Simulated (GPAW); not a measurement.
# Electron bands of CdSe

A single layer of CdSe with a hexagonal cell, 0.3 Å from its lowest to its highest nuclei, with a = 4.301 Å in the plane. These bands were calculated in GPAW with the LDA functional (a plane-wave cutoff of 450 eV). Dots are the computed points. Zero is the top of the valence band.

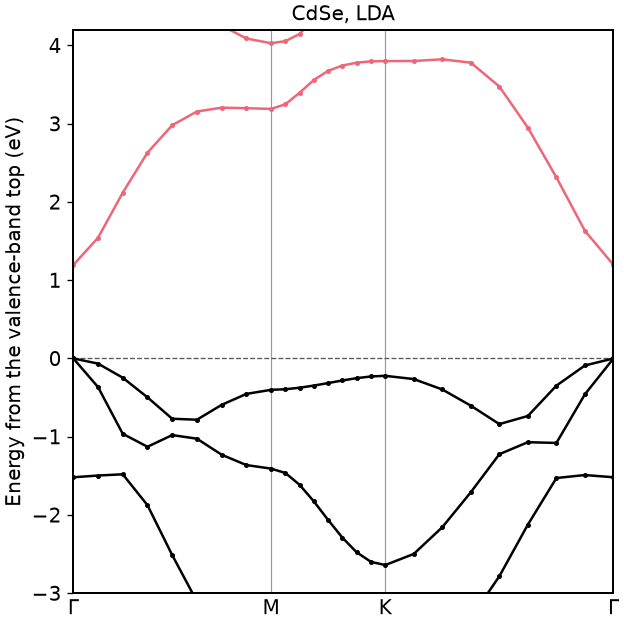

Both band edges lie at Γ on this path. The smallest gap on the path, 1.19 eV, is a vertical one to within 0.01 eV. Gaps from LDA tend to fall short of measured ones, often by a third or more. Spin–orbit coupling isn't included.

Measured cost of this study's runs, whether or not they are used above (GPAW, LDA, CdSe, 2 atoms, cutoff 450 eV), all on 4 MPI ranks of Arm Neoverse V1, shared host:

| run | k-mesh | wall time |
| --- | --- | --- |
| SCF | 9×9×1 | 6.4 s |
| bands | – | 10 s |

Each time is that of one step. Some steps read the files of earlier runs, which need not all be listed here.
